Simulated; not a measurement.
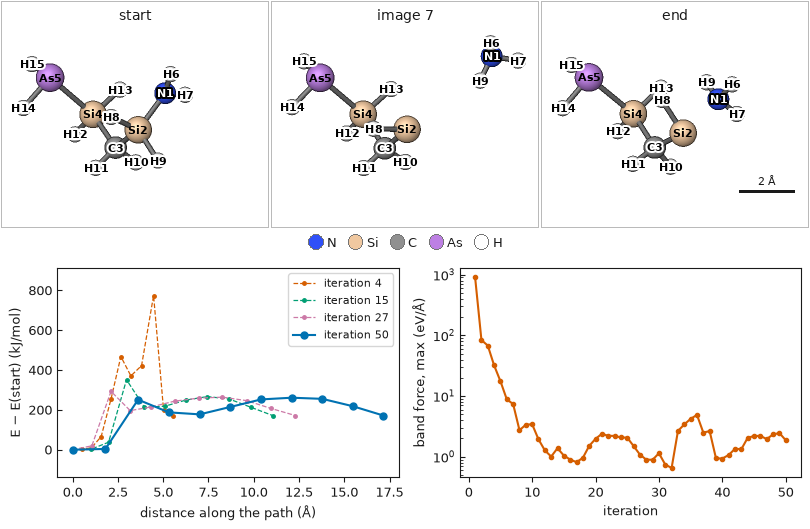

NEB run on CH₁₀AsNSi₂. Images are numbered from 0 (start) to 10 (end). The plot follows the band through its iterations. Style: ball-and-stick. Shown at a tilt.

The calculation used an electronic-structure code, RHF/def2-SVP. Set-up: 9 movable images; climbing image; force threshold 0.05 eV/Å; iteration limit 50; starting path through a guess of the saddle point.

Question: Did the band converge, and can the barrier be trusted?

Answer: The result isn't final. The band hadn't converged when the run stopped after 50 iterations. The largest component of the band force went from 910 to 1.9 eV/Å. The barrier read from it is provisional: over the last two iterations the highest image moved from 409.6 kJ/mol to 261.1 kJ/mol. The first iteration put the highest image at 14000.0 kJ/mol. The energy climbs by 261.1 kJ/mol to image 7 and then falls by 89.4 kJ/mol, so the end point sits at +171.7 kJ/mol. The profile has 2 maxima (images 2, 7) with a dip at image 4 (+177.5 kJ/mol), which on an unconverged band is provisional.

Limits of the set-up: Hartree-Fock leaves out electron correlation.

Run time: the run behind this (15 atoms in its input) lasted 19 min of wall time on 2 threads of AMD EPYC 9R14 (Zen 4), with a peak memory of 0.46 GiB. Launch command: `dft run input.yaml --threads 2 --pin off --max-ram 3072MiB --backend cpu --events-out ev --progress --plain --runs-dir out`. The host was shared with other jobs. The program was a development build.
